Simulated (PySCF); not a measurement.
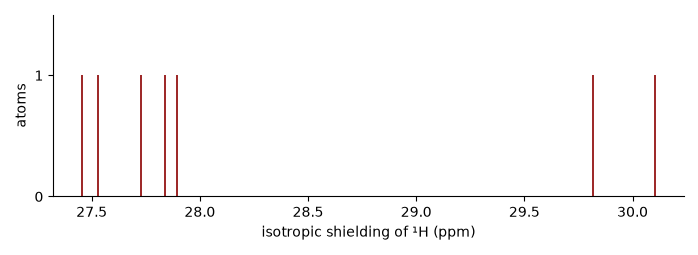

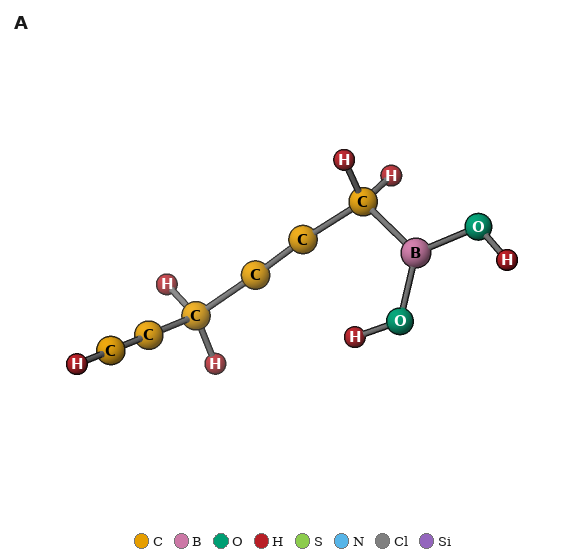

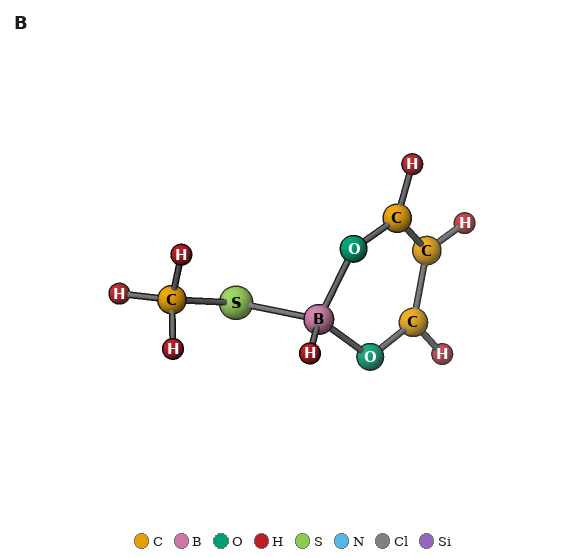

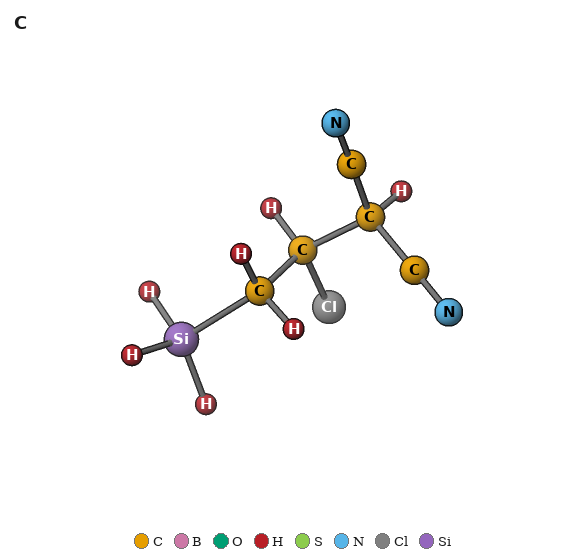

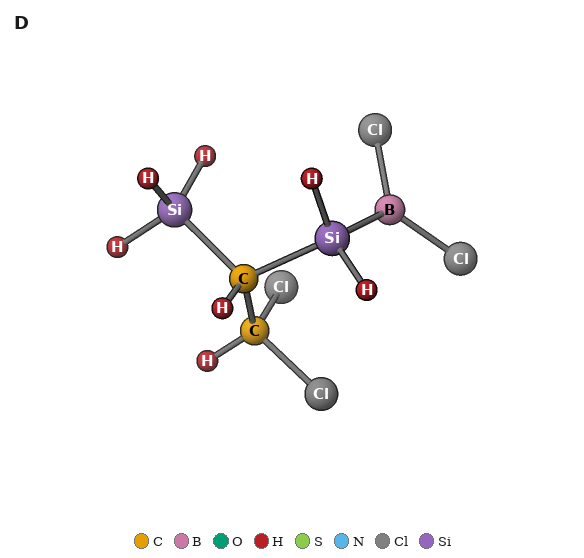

The sticks are computed shieldings of one of the molecules, for one fixed geometry (GFN2-xTB) with near-equal lines merged to their mean. Low shielding means a high chemical shift. Method: GIAO PBE0/pcSseg-1 NMR shielding, non-relativistic, gas phase (PySCF 2.14.0).

### Which molecule gives this pattern?

C, `N#CC(C#N)[C@@H](Cl)C[SiH3]`. Its 7 H atoms give lines at 27.45, 27.53, 27.73, 27.84, 27.89, 29.82, 30.10 ppm.

The geometry is semi-empirical. Around B, Si such bond lengths and angles can be off by a tenth of an ångström or more and by several degrees, and values that hang on the shape move with them.

Timing: 4 timed runs behind this (PBE0/pcSseg-1 NMR shielding; inputs of 15 to 16 atoms) took 71 s to 2.7 min of wall time each, on one thread of Intel Xeon at 2.5 GHz. The hosts were shared with other jobs, which can slow a run.
